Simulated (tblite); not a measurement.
Frequency calculation of CHF$_{3}$Mo

CHF$_{3}$Mo (Mo(CH)F3), SMILES [CH]#[Mo]([F])([F])[F], computed with GFN2-xTB harmonic vibrations, gas phase (tblite 0.8.0).

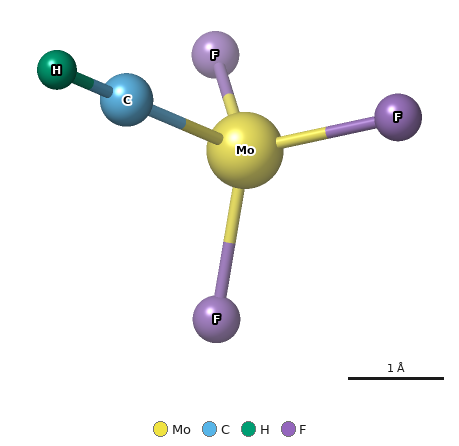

*The input geometry (ball-and-stick view, seen at a tilt). Sticks mark near contacts.*

Bond lengths as drawn: C–H 1.07 Å, C–Mo 1.81 Å and F–Mo 1.82 Å.

Input file
```
{"job": {"kind": "ir", "xc": "GFN2-xTB", "basis": "xTB"}, "charge": 0, "multiplicity": 1}
Mo    -0.010174    -0.005415    -0.547218
C      0.026511     0.012026     1.266829
H      0.049836     0.024579     2.335439
F      1.731521    -0.000075    -1.075457
F     -0.903690     1.508079    -1.022906
F     -0.887759    -1.535214    -0.999836
```

The first line tells a small driver script what to run in tblite; the rest is the geometry in Å.

Command:
```bash
OMP_NUM_THREADS=1 python <driver script> task.json out
```

Log
```
mode    cm-1     km/mol
  1     114.7      2.56
  2     116.3      2.72
  3     182.8     30.71
  4     183.7     30.48
  5     216.1      7.27
  6     434.4     63.55
  7     448.6    125.20
  8     448.8    125.33
  9     653.6     34.25
 10     654.3     34.11
 11    1082.9      0.01
 12    3171.2     19.18
ZPE 46.101  H(298)-E 67.098  G(298)-E -34.721 kJ/mol  S 341.50 J/(mol K)
```

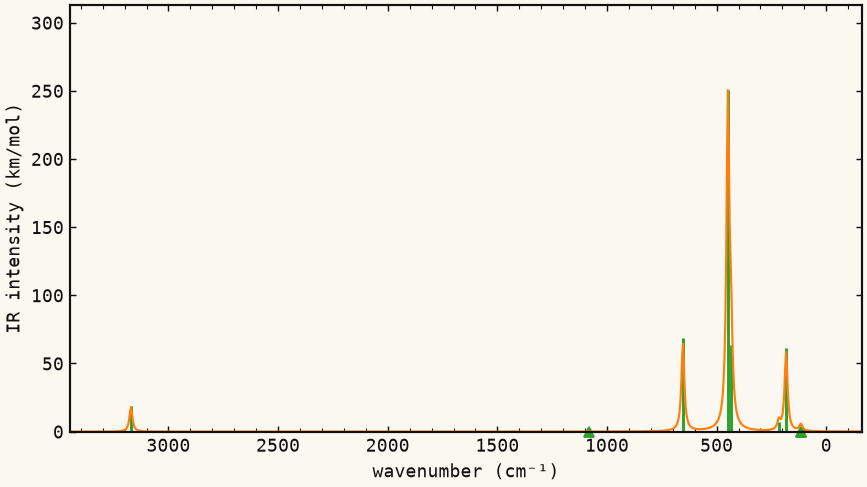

*Harmonic infrared spectrum, unscaled: sticks (degenerate modes added up, dark ones marked on the axis) with a Lorentzian envelope of 16 cm⁻¹ full width, scaled to the tallest stick.*

12 modes from 115 to 3171 cm⁻¹, none imaginary. The strongest line is at 449 cm⁻¹ (251 km/mol). All modes, in cm⁻¹ (km/mol): 115 (2.6), 116 (2.7), 183 (31), 184 (30), 216 (7.3), 434 (64), 449 (125), 449 (125), 654 (34), 654 (34), 1083 (0.0), 3171 (19.2).

Key numbers

- outcome: converged
- total energy: −515.3378 eV
- zero-point energy: 11.0180 kcal/mol
- hardware: 1 CPU thread, shared host
- peak memory: 0.18 GiB

The GFN2-xTB harmonic vibrations run behind this (6 atoms in its input) took 0.1 s of wall time on one thread of Arm Neoverse V2. The machine was shared, so the time is rough.
